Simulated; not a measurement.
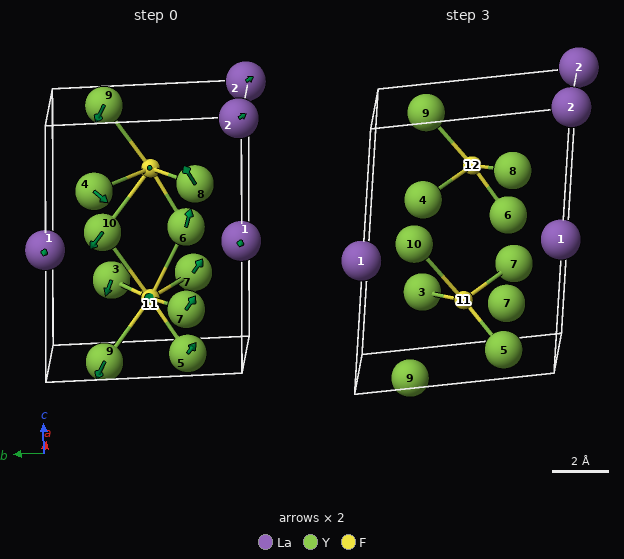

The structure of solid LaY$_{4}$F (a generated structure, set up in P1) (coarse preliminary run) before (left) and after (right) a relaxation, at one scale. The green arrows give the displacements (the part carried along by the change of the cell is left out), magnified 2 times.

Style: ball-and-stick. Shown: the cell of the calculation, from a free direction.

All numbers below come from DFT PBE, scalar-relativistic, plane waves, PAW.

Input
```yaml
crystal:
  lattice:
    - [-0.1135256685, 5.0052736808, 0.0273971138]
    - [-0.238169995, 0.0401153154, 7.1379344652]
    - [9.7847635508, -0.227051337, -0.3253206607]
  atoms:
    - { symbol: La, position: [0.0413108463, 1.0040336726, 0.5097966017] }
    - { symbol: La, position: [-0.0051242592, 1.0133576623, -0.0052529743] }
    - { symbol: "Y", position: [-0.0100831528, 0.7008746513, 0.2451640334] }
    - { symbol: "Y", position: [0.0152073844, 0.752668862, 0.733678651] }
    - { symbol: "Y", position: [0.460060199, 0.2932844675, 0.021194362] }
    - { symbol: "Y", position: [0.4934501241, 0.3015248314, 0.5097228073] }
    - { symbol: "Y", position: [-0.0009277513, 0.28313831, 0.2591569433] }
    - { symbol: "Y", position: [0.0228521073, 0.237747246, 0.7431748805] }
    - { symbol: "Y", position: [0.4602536746, 0.7178801175, 0.002767064] }
    - { symbol: "Y", position: [0.4773222322, 0.7269231197, 0.5059056549] }
    - { symbol: F, position: [0.5330504405, 0.4859816734, 0.2323968666] }
    - { symbol: F, position: [0.5126281549, 0.4825853863, 0.7422951096] }
basis:
  ecutwfc: 420
kpoints:
  mp_grid: { grid: [4, 4, 2] }
hamiltonian:
  xc: pbe
scf:
  occupations: { method: gaussian, width: 0.2 }
  lower_state_search: "off"
output:
  forces: true
  stress: true
  eigenvalues: true
relax:
  adjacent_minimum: "off"
  f_tol: 0.025
  max_steps: 60
  cell: { stress_tol: 0.25 }
```

Run as
```bash
dft run input.yaml --threads 1 --pin off --max-ram 2560MiB --backend cpu --events-out ev --progress --plain --runs-dir out
```

What changed between the two?

The run was cut off at its time limit before the relaxation converged, so the last structure is only a point on the way. Y8 moves most relative to the cell: 0.53 Å along [−3 2 3]. Largest moves by element: Y 0.53 Å, F 0.38 Å, La 0.18 Å. The drawn cell changes as follows: a 5.007 → 5.083 Å (+1.5 %), b 7.142 → 7.304 Å (+2.3 %), c 9.793 → 10.107 Å (+3.2 %), α 93.8° → 100.7°, β 92.6° → 90.7°, γ 89.3° → 89.7°; the volume changes by +5.7 %. Among the contacts that change: Y6–F11 3.112 → 3.870 Å, Y10–F12 2.988 → 3.687 Å, Y7–F11 3.086 → 3.739 Å, Y6–Y10 3.041 → 3.619 Å. Among the angles between lasting bonds that change: Y3–F11–Y7 65.9° → 84.9°, Y8–F12–Y9 112.7° → 101.7°, Y6–F12–Y8 75.5° → 82.6°. The space group stays P1 (No. 1). Over 3 geometry steps the energy falls by 2.830 eV per cell of the calculation. The largest force component goes from 1.4 to 0.47 eV/Å. Pressure: 2.82 GPa at the start and 0.38 GPa at the end. Cost: 5 min on 1 thread of Arm Neoverse V2, on a shared host, peak memory 0.73 GiB.

Limits of the set-up: without a dispersion correction the spacing of layers or molecules that only dispersion holds together is unreliable.
